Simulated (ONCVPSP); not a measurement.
**Pseudopotential generation, with input and output: Bk**

Berkelium (Bk, Z = 97), core [Xe] 4f14 5d10, reference valence 5f8 6s2 6p6 6d1 7s2, valence charge 19. Computed at this level: ONCV potential, LDA (Perdew-Wang 92), scalar-relativistic, made with ONCVPSP 4.0.1.

## Input file
```
# ATOM AND REFERENCE CONFIGURATION
# atsym  z   nc   nv     iexc    psfile
  Bk 97.00   13    5  -001012      upf
#
#   n    l    f
    1    0    2.00
    2    0    2.00
    2    1    6.00
    3    0    2.00
    3    1    6.00
    3    2   10.00
    4    0    2.00
    4    1    6.00
    4    2   10.00
    4    3   14.00
    5    0    2.00
    5    1    6.00
    5    2   10.00
    5    3    8.00
    6    0    2.00
    6    1    6.00
    6    2    1.00
    7    0    2.00
#
# PSEUDOPOTENTIAL AND OPTIMIZATION
# lmax
    3
#
#   l,   rc,      ep,       ncon, nbas, qcut
    0    2.10    0.00    4    8    7.10
    1    1.55    0.00    4    8    4.20
    2    2.85    0.00    4    9    3.90
    3    1.20    0.00    3    8   11.50
#
# LOCAL POTENTIAL
# lloc, lpopt,  rc(5),   dvloc0
    3    5    1.20    0.00
#
# VANDERBILT-KLEINMAN-BYLANDER PROJECTORs
# l, nproj, debl
    0    2    2.40
    1    1    2.40
    2    2    2.20
    3    0    1.50
#
# MODEL CORE CHARGE
# icmod, fcfact, rcfact
    4    0.40    0.00
#
# LOG DERIVATIVE ANALYSIS
# epsh1, epsh2, depsh
   -4.00    5.00    0.02
#
# OUTPUT GRID
# rlmax, drl
    6.00    0.01
#
# TEST CONFIGURATIONS
# ncnf
    4
# nvcnf
#   n    l    f
    5
    5    3    9.00
    6    0    2.00
    6    1    6.00
    6    2    0.00
    7    0    2.00
#
    5
    5    3    9.00
    6    0    2.00
    6    1    6.00
    6    2    0.00
    7    0    1.00
#
    5
    5    3    9.00
    6    0    2.00
    6    1    6.00
    6    2    0.00
    7    0    0.00
#
    5
    5    3    9.00
    6    0    2.00
    6    1    6.00
    6    2    1.00
    7    0    1.00
#
```

Hardware: 1 CPU thread, shared host.

Run as:
```bash
oncvpsp.x < Bk.dat > Bk.out
```

## Output (extracts)
```
ONCVPSP  (Optimized Norm-Conservinng Vanderbilt PSeudopotential)
scalar-relativistic version 4.0.1

#   n    l    f        energy (Ha)
    1    0    2.00    -4.8612049E+03
    2    0    2.00    -9.2796542E+02
    2    1    6.00    -7.5481728E+02
    3    0    2.00    -2.3833908E+02
    3    1    6.00    -1.9093018E+02
    3    2   10.00    -1.5335849E+02
    4    0    2.00    -6.2668045E+01
    4    1    6.00    -4.7231268E+01
    4    2   10.00    -3.2946898E+01
    4    3   14.00    -1.8217384E+01
    5    0    2.00    -1.4374399E+01
    5    1    6.00    -9.4617341E+00
    5    2   10.00    -4.6433935E+00
    5    3    8.00    -2.8259634E-01
    6    0    2.00    -2.1429564E+00
    6    1    6.00    -9.8115441E-01
    6    2    1.00    -7.6534362E-02
    7    0    2.00    -1.7591243E-01

Reference configufation results
  iterations    32
  all-electron total energy (Ha)   -3.20616542D+04

Begin loop to  construct optimized pseudo wave functions
and semi-local pseudopoentials for all angular momenta

Calculating optimized projector #   1

 for l=   0

    Fraction of norm inside rc  0.955137
    Optimizing pswf for qcut=   7.09 a_B^-1,  ecut=  25.17 Ha
    Residual kinetic energy error=  4.87D-08 Ha

    Energy error per electron        Cutoff
         Ha          eV             Ha
         0.01000     0.27211       11.95
         0.00100     0.02721       15.45
         0.00010     0.00272       18.30
         0.00001     0.00027       20.62

Calculating optimized projector #   2

 for l=   0

    Fraction of norm inside rc  0.068389
    Optimizing pswf for qcut=   7.09 a_B^-1,  ecut=  25.17 Ha
    Residual kinetic energy error=  4.39D-08 Ha

    Energy error per electron        Cutoff
         Ha          eV             Ha
         0.01000     0.27211        9.67
         0.00100     0.02721       14.07
         0.00010     0.00272       17.58
         0.00001     0.00027       20.31

Calculating optimized projector #   1

 for l=   1

    Fraction of norm inside rc  0.462238
    Optimizing pswf for qcut=   4.21 a_B^-1,  ecut=   8.85 Ha
    Residual kinetic energy error=  2.49D-02 Ha

    Energy error per electron        Cutoff
         Ha          eV             Ha
         0.01000     0.27211       15.64
         0.00100     0.02721       72.68
         0.00010     0.00272       86.58
         0.00001     0.00027      113.12

   Wellstate for l =  2  n =  9
     eigenvalue =   2.1235
     asymptotic potential =   2.6235
     half-point radius =  5.6940

Calculating optimized projector #   1

 for l=   2

    Fraction of norm inside rc  0.502642
    Optimizing pswf for qcut=   3.90 a_B^-1,  ecut=   7.59 Ha
    Residual kinetic energy error=  2.67D-05 Ha

    Energy error per electron        Cutoff
         Ha          eV             Ha
         0.01000     0.27211        4.07
         0.00100     0.02721        5.61
         0.00010     0.00272        6.95
         0.00001     0.00027       10.70

Calculating optimized projector #   2

 for l=   2

    Fraction of norm inside rc  0.168466
    Optimizing pswf for qcut=   3.90 a_B^-1,  ecut=   7.59 Ha
    Residual kinetic energy error=  6.07D-04 Ha

    Energy error per electron        Cutoff
         Ha          eV             Ha
         0.01000     0.27211        5.54
         0.00100     0.02721        7.17
         0.00010     0.00272       10.75
         0.00001     0.00027       23.30

Calculating optimized projector #   1

 for l=   3

    Fraction of norm inside rc  0.600314
    Optimizing pswf for qcut=  11.51 a_B^-1,  ecut=  66.21 Ha
    Residual kinetic energy error=  1.03D-04 Ha

    Energy error per electron        Cutoff
         Ha          eV             Ha
         0.01000     0.27211       50.00
         0.00100     0.02721       58.41
         0.00010     0.00272       66.55
         0.00001     0.00027      214.50

Construct Vanderbilt / Kleinmman-Bylander projectors

B matrix Hermiticity error, ll=   0
   1   2    2.2998E-04

  Orthonormal projector coefficients  1.6297E+01  1.3859E+00

B matrix Hermiticity error, ll=   2
   1   2    1.0374E-04

  Orthonormal projector coefficients  8.8903E+00  6.3408E-01

Model core correction analysis
  based on d2Exc/dn_idn_j

d2excae - all-electron derivatives

   -1.508263D-02   -1.449597D-02   -1.096197D-02   -3.779454D-03
   -1.987826D-03
   -1.449586D-02   -1.981964D-02   -1.616533D-02   -4.555110D-03
   -1.599416D-03
   -1.096184D-02   -1.616529D-02   -1.793188D-02   -8.679813D-03
   -3.805406D-03
   -3.779336D-03   -4.555095D-03   -8.679694D-03   -1.513934D-02
   -1.593983D-02
   -1.987643D-03   -1.599388D-03   -3.805084D-03   -1.593675D-02
   -2.103181D-02

d2excps - pseudofunction derivatives with no core correction

   -2.973340D-02   -2.412568D-02   -1.531637D-02   -4.431698D-03
   -2.801401D-03
   -2.412582D-02   -2.476803D-02   -1.886548D-02   -5.262176D-03
   -2.018446D-03
   -1.531638D-02   -1.886549D-02   -1.982853D-02   -9.195974D-03
   -3.998254D-03
   -4.431605D-03   -5.262186D-03   -9.195874D-03   -1.526001D-02
   -1.599096D-02
   -2.801264D-03   -2.018433D-03   -3.997935D-03   -1.598787D-02
   -2.107018D-02

rms 2nd derivative error    4.403886E-03

rmatch, rhocmatch    1.0160   11.6107

Coarse scan for minimum error
  matrix elements: rms 2nd-derivative errors (mHa)
  column index : amplitude prefactor to rhocmatch
  row index : scale prefactor to rmatch

         1.500  2.000  2.500  3.000  3.500  4.000  4.500  5.000  5.500  6.000

  1.0    3.808  3.659  3.524  3.400  3.285  3.177  3.077  2.982  2.893  2.808
  1.1    3.582  3.378  3.194  3.026  2.871  2.728  2.594  2.469  2.351  2.240
  1.2    3.324  3.060  2.823  2.608  2.413  2.233  2.067  1.913  1.770  1.637
  1.3    3.041  2.715  2.426  2.169  1.937  1.728  1.540  1.370  1.219  1.084
  1.4    2.745  2.361  2.030  1.743  1.496  1.286  1.115  0.984  0.896  0.851
  1.5    2.450  2.024  1.674  1.396  1.190  1.060  1.007  1.022  1.087  1.185
  1.6    2.174  1.737  1.422  1.231  1.164  1.200  1.306  1.449  1.610  1.775
  1.7    1.942  1.549  1.349  1.325  1.428  1.599  1.799  2.005  2.209  2.405
  1.8    1.780  1.502  1.476  1.618  1.839  2.086  2.333  2.572  2.797  3.007
  1.9    1.711  1.601  1.744  2.002  2.292  2.580  2.853  3.107  3.342  3.559

Nelder-Mead iteration
 converged in  38 steps
amplitude prefactor, scale prefactor
   35.0711    1.0436

Optimized Teter model core charge

d2excps - pseudofunction derivatives with core correction

   -1.476433D-02   -1.500834D-02   -1.177142D-02   -4.034378D-03
   -2.001158D-03
   -1.500825D-02   -1.825202D-02   -1.603727D-02   -4.905746D-03
   -1.495528D-03
   -1.177127D-02   -1.603718D-02   -1.846510D-02   -9.006624D-03
   -3.788610D-03
   -4.034263D-03   -4.905735D-03   -9.006518D-03   -1.523009D-02
   -1.596573D-02
   -2.000974D-03   -1.495496D-03   -3.788289D-03   -1.596264D-02
   -2.102480D-02

rms 2nd derivative error    4.618630E-04

Pseudoatom total energy -110.924388

Diagnostic tests using Vanderbilt-Kleinman-Bylander pseudopotentials
  1 or more projectors used as specified by nproj input data

   l    rcore       rmatch      e in        delta e   norm test  slope test

   0   2.1078351   2.1718335  -2.1429564   0.0000023   1.0001881   1.0001800
   0   2.1078351   2.1718335  -0.1759124   0.0000023   1.0000333   1.0000266

   1   1.5536014   1.6007721  -0.9811544  -0.0000086   1.0000002   1.0000365

   2   2.8597867   2.9466160  -0.0765344   0.0000001   1.0000182   1.0000188
   2   2.8597867   2.9466160   2.1234656   0.0000231   1.0002748   1.0002748

   3   1.2012307   1.2377027  -0.2825963  -0.0000275   0.9999900   0.9998710

 Testing for bound ghosts
   n   l    E NL Schr. Eq   E Basis Diag.   E Cutoff

       0                      -11.619174     59.61  WARNING - GHOST(-)
   1   0       -2.142954       -2.142612     59.61
   2   0       -0.175910       -0.149646     59.61

       1                       -4.916229     91.68  WARNING - GHOST(-)
   2   1       -0.981163       -0.979957     91.68

   3   2       -0.076534       -0.074230     54.12

 Testing for highly-localized positive-energy ghosts
       l    <radius>/rc     E Basis Diag.   E Cutoff

       2        0.355749        2.654711     54.12  WARNING - GHOST(+)

Test configuration 0

   n   l     f        eae           eps        diff
   1   0  2.0000-4861.20487617
   2   0  2.0000 -927.96542113
   2   1  6.0000 -754.81728146
   3   0  2.0000 -238.33907645
   3   1  6.0000 -190.93017825
   3   2 10.0000 -153.35848621
   4   0  2.0000  -62.66804476
   4   1  6.0000  -47.23126843
   4   2 10.0000  -32.94689755
   4   3 14.0000  -18.21738390
   5   0  2.0000  -14.37439862
   5   1  6.0000   -9.46173407
   5   2 10.0000   -4.64339351
   5   3  8.0000   -0.28259634   -0.28262385   -2.75D-05
   6   0  2.0000   -2.14295639   -2.14295408    2.31D-06
   6   1  6.0000   -0.98115441   -0.98116305   -8.64D-06
   6   2  1.0000   -0.07653436   -0.07653429    7.08D-08
   7   0  2.0000   -0.17591243   -0.17591017    2.26D-06

    Total energies and differences
      AE_ref= -3.20616542D+04  AE_tst= -3.20616542D+04  dif=  0.00D+00
      PS_ref= -1.10924388D+02  PS_tst= -1.10924388D+02  dif=  2.13D-13
      PSP excitation error= -2.13D-13

Test configuration 1

   n   l     f        eae           eps        diff
   1   0  2.0000-4861.02679682
   2   0  2.0000 -927.77934784
   2   1  6.0000 -754.63167115
   3   0  2.0000 -238.14254301
   3   1  6.0000 -190.73361236
   3   2 10.0000 -153.16246276
   4   0  2.0000  -62.47295379
   4   1  6.0000  -47.03654591
   4   2 10.0000  -32.75221680
   4   3 14.0000  -18.02156260
   5   0  2.0000  -14.18213146
   5   1  6.0000   -9.27277094
   5   2 10.0000   -4.46167753
   5   3  9.0000   -0.13730284   -0.13499641    2.31D-03
   6   0  2.0000   -2.01102584   -2.00864372    2.38D-03
   6   1  6.0000   -0.87940462   -0.88126793   -1.86D-03
   7   0  2.0000   -0.15204697   -0.15210580   -5.88D-05

    Total energies and differences
      AE_ref= -3.20616542D+04  AE_tst= -3.20618074D+04  dif= -1.53D-01
      PS_ref= -1.10924388D+02  PS_tst= -1.11073676D+02  dif= -1.49D-01
      PSP excitation error= -3.97D-03

Test configuration 2

   n   l     f        eae           eps        diff
   1   0  2.0000-4861.26933287
   2   0  2.0000 -928.02089917
   2   1  6.0000 -754.87324541
   3   0  2.0000 -238.38320808
   3   1  6.0000 -190.97427281
   3   2 10.0000 -153.40315326
   4   0  2.0000  -62.71377525
   4   1  6.0000  -47.27739483
   4   2 10.0000  -32.99306151
   4   3 14.0000  -18.26230841
   5   0  2.0000  -14.42308806
   5   1  6.0000   -9.51394209
   5   2 10.0000   -4.70328611
   5   3  9.0000   -0.37949894   -0.37694517    2.55D-03
   6   0  2.0000   -2.25514522   -2.25240389    2.74D-03
   6   1  6.0000   -1.12296951   -1.12467286   -1.70D-03
   7   0  1.0000   -0.35101587   -0.35100545    1.04D-05

    Total energies and differences
      AE_ref= -3.20616542D+04  AE_tst= -3.20615581D+04  dif=  9.60D-02
      PS_ref= -1.10924388D+02  PS_tst= -1.10824174D+02  dif=  1.00D-01
      PSP excitation error= -4.19D-03

Test configuration 3

   n   l     f        eae           eps        diff
   1   0  2.0000-4861.54777200
   2   0  2.0000 -928.29778721
   2   1  6.0000 -755.15016268
   3   0  2.0000 -238.65873744
   3   1  6.0000 -191.24979300
   3   2 10.0000 -153.67871988
   4   0  2.0000  -62.98951346
   4   1  6.0000  -47.55316779
   4   2 10.0000  -33.26882418
   4   3 14.0000  -18.53792258
   5   0  2.0000  -14.69892896
   5   1  6.0000   -9.79006463
   5   2 10.0000   -4.97998431
   5   3  9.0000   -0.65637123   -0.65355795    2.81D-03
   6   0  2.0000   -2.53484843   -2.53165240    3.20D-03
   6   1  6.0000   -1.40060895   -1.40209110   -1.48D-03

    Total energies and differences
      AE_ref= -3.20616542D+04  AE_tst= -3.20611011D+04  dif=  5.53D-01
      PS_ref= -1.10924388D+02  PS_tst= -1.10366845D+02  dif=  5.58D-01
      PSP excitation error= -4.46D-03

Test configuration 4

   n   l     f        eae           eps        diff
   1   0  2.0000-4861.01879344
   2   0  2.0000 -927.77009278
   2   1  6.0000 -754.62240889
   3   0  2.0000 -238.13369440
   3   1  6.0000 -190.72476849
   3   2 10.0000 -153.15349262
   4   0  2.0000  -62.46407524
   4   1  6.0000  -47.02763813
   4   2 10.0000  -32.74326909
   4   3 14.0000  -18.01266750
   5   0  2.0000  -14.17280499
   5   1  6.0000   -9.26321581
   5   2 10.0000   -4.45160389
   5   3  9.0000   -0.12650603   -0.12401787    2.49D-03
   6   0  2.0000   -1.99878156   -1.99575144    3.03D-03
   6   1  6.0000   -0.86839702   -0.86901474   -6.18D-04
   6   2  1.0000   -0.03735671   -0.03776350   -4.07D-04
   7   0  1.0000   -0.15093425   -0.15051194    4.22D-04

    Total energies and differences
      AE_ref= -3.20616542D+04  AE_tst= -3.20616944D+04  dif= -4.03D-02
      PS_ref= -1.10924388D+02  PS_tst= -1.10961539D+02  dif= -3.72D-02
      PSP excitation error= -3.13D-03
```

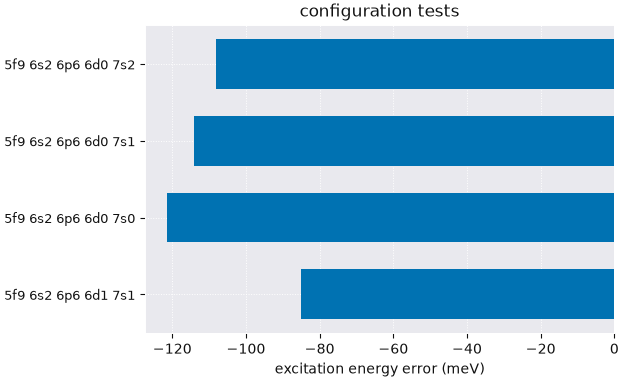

Errors, all-electron minus pseudo, of the energies of valence configurations relative to the unpolarised reference 5f8 6s2 6p6 6d1 7s2.

- Worst configuration: 5f9 6s2 6p6 6d0 7s0 (charge +2): the error is -121 meV on an all-electron energy of +15.05 eV relative to the reference, or 0.81 %.
- Errors in meV: 5f9 6s2 6p6 6d0 7s2: -108; 5f9 6s2 6p6 6d0 7s1: -114; 5f9 6s2 6p6 6d0 7s0: -121; 5f9 6s2 6p6 6d1 7s1: -85. The potential isn't sound: its ghost test gives GHOST(-) flagged for s at -316.2 eV, p at -133.8 eV; GHOST(+) flagged for d at 72.2 eV.

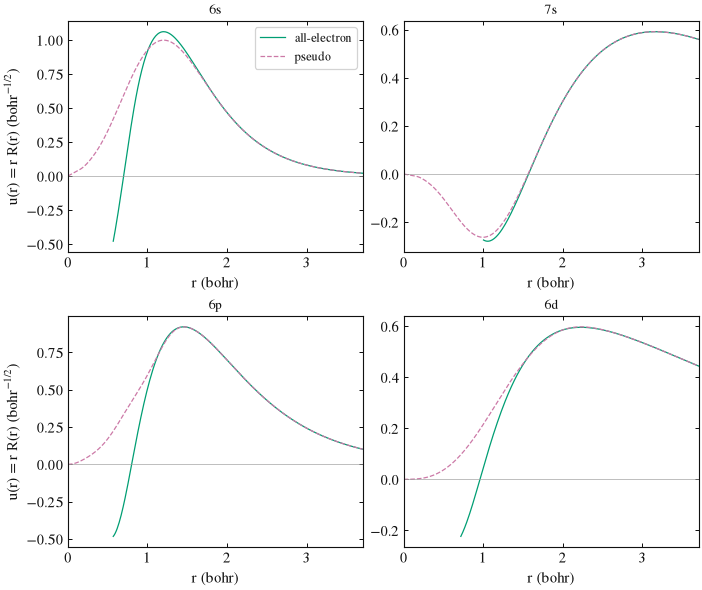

All-electron valence functions (solid) with their pseudo partners (dashed). The innermost oscillations of some all-electron curves aren't drawn. Reference configuration 5f8 6s2 6p6 6d1 7s2.

- Matching radii: 6s at 2.10 bohr; 7s at 2.10 bohr; 6p at 1.55 bohr; 6d at 2.85 bohr. The curves merge smoothly, so the plot gives these only roughly.
- Nodes of the pseudo-waves: 6s has no node; 7s has a node at about 1.6 bohr; 6p has no node; 6d has no node. A node in 7s is expected, since a lower shell of the same l is also in the valence and the two must stay orthogonal.

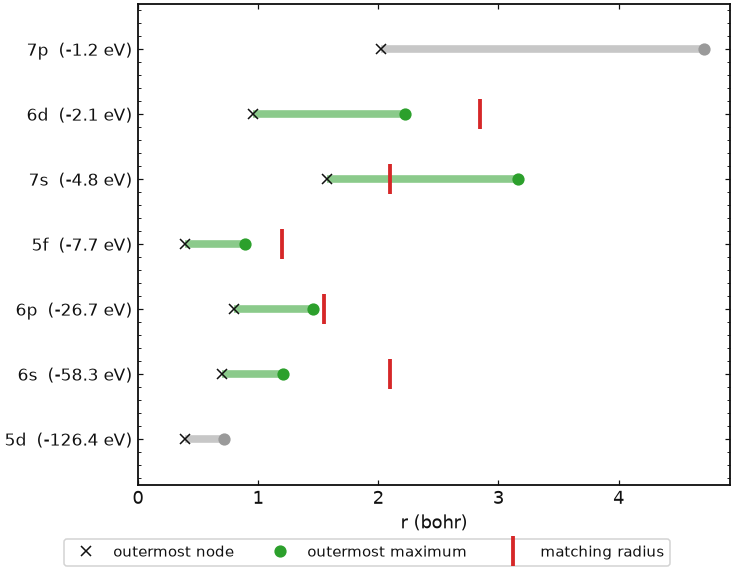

Outer shells of the all-electron reference atom: each bar runs from the outermost node (or the nucleus) to the outermost maximum of u(r); the tick is the radius chosen for the pseudo-wave. Shells without a tick have no pseudo-wave of their own. Levels, nodes and maxima are from ld1.x, scalar-relativistic.

- Radii against the shells: 6s: 2.10 bohr, outside the maximum; 6p: 1.55 bohr, outside the maximum; 5f: 1.20 bohr, outside the maximum; 7s: 2.10 bohr, between node and maximum; 6d: 2.85 bohr, outside the maximum.

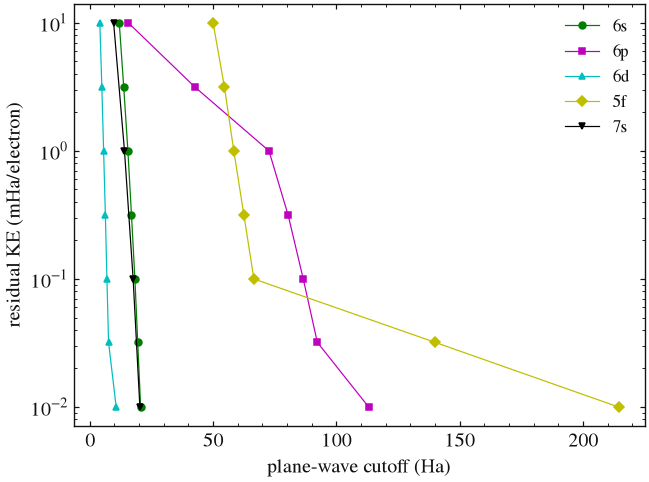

Residual kinetic energy of the pseudo-waves (the first of each channel, and further valence shells) beyond the plane-wave cutoff, as the generator prints it.

- Hardest wave at 1 mHa per electron: 6p, with rc = 1.55 bohr and qcut = 4.2 1/bohr. The optimisation minimises, but can't always remove, the kinetic energy above qcut²/2 = 8.8 Ha, and a larger rc would as a rule soften the wave at some cost in transferability.
- Cutoffs for the occupied states: 73 Ha for 1 mHa and 87 Ha for 0.1 mHa per electron. The first is set by 6p.
- Cutoffs for 1 mHa per electron: 6p: 73 Ha; 5f: 58 Ha; 6s: 15 Ha; 7s: 14 Ha; 6d: 5.6 Ha.

## Results in brief

- outcome: generated, with a ghost state
- cutoffs needed: 73 Ha and 87 Ha (the cutoffs at which the residual kinetic energy of the hardest occupied pseudo-wave falls to 1 and 0.1 mHa per electron)
- ghost test: GHOST(-) flagged for s at -316.2 eV, p at -133.8 eV; GHOST(+) flagged for d at 72.2 eV
- largest excitation error: -121 meV (all-electron minus pseudo) for 5f9 6s2 6p6 6d0 7s0, out of 4 test configurations
- rms error of d²Exc/dni dnj: 4.40 mHa without and 0.46 mHa with the model core
- range over which the phases arctan(r R′/R) at the test radius agree within 0.05 rad (a looser test near the poles than one of phase shifts): s: over the whole range computed; p: up to about 3.8 Ha; d: up to about 2.6 Ha; f: up to about 4.9 Ha
- wall time: 8 s

## Notes

The potential has a bound ghost state, so it can't be used as it stands.
